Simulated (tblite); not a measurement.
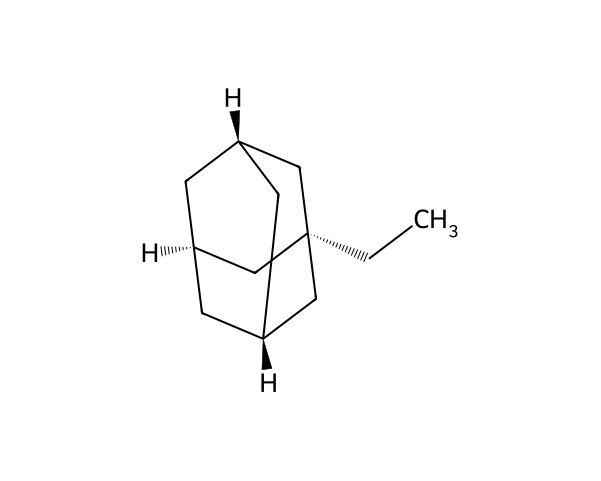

Source: calculation with tblite.

Skeletal drawing of a molecule.

### Write the SMILES.

CC[C@]12C[C@H]3C[C@H](C[C@H](C3)C1)C2

### Give the formula, hydrogens included.

C12H20.

### An optimisation with GFN2-xTB gave a structure of which point group?

Cs.

Time and hardware: the GFN2-xTB harmonic vibrations run behind this (32 atoms in its input) took 2 s of wall time on 2 threads of Intel Xeon Platinum 8488C, with a peak memory of 0.18 GiB. The host was shared with other jobs.
